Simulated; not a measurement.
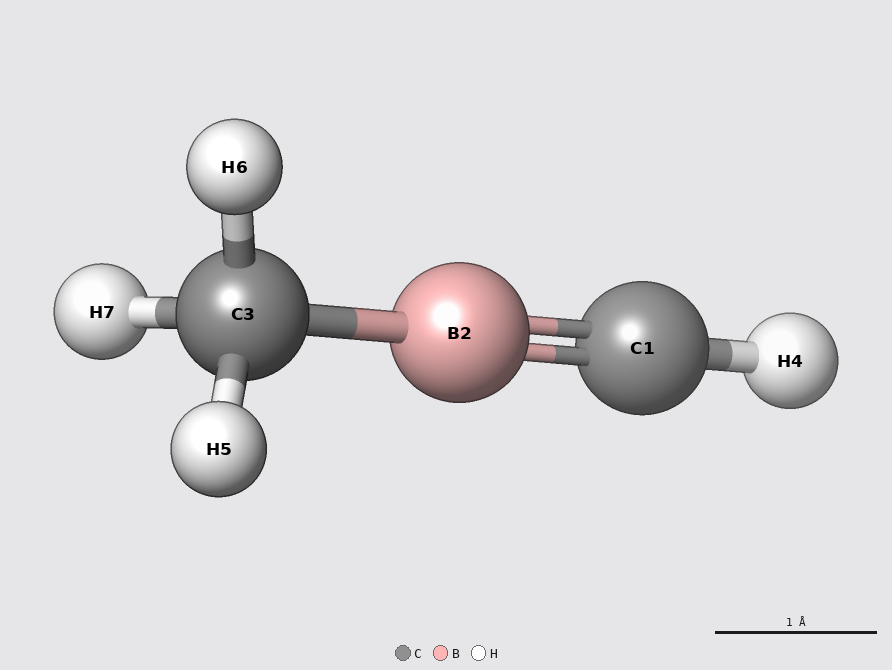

Orthographic view with a scale bar. The species has charge −1 and is a spin singlet. The computed structure is the end point of a PBE0-D4/def2-TZVPD optimisation. No frequency run is at hand to confirm it as a minimum.

Write Cartesian coordinates in Å in the frame of the picture: x to the right, y up, z towards the viewer, origin at the mean of the atomic positions.

```xyz
7
C2H4B
C    1.60  -0.14  -0.95
B    0.47  -0.04  -0.28
C   -0.88   0.08   0.52
H    2.52  -0.22  -1.49
H   -1.03  -0.76   1.21
H   -0.93   0.99   1.12
H   -1.76   0.09  -0.14
```

Run time: the PBE0-D4/def2-TZVPD relaxation behind this (7 atoms in its input) took 12 s on 2 threads of Arm Neoverse V1. The host was shared, and the program was a development build.
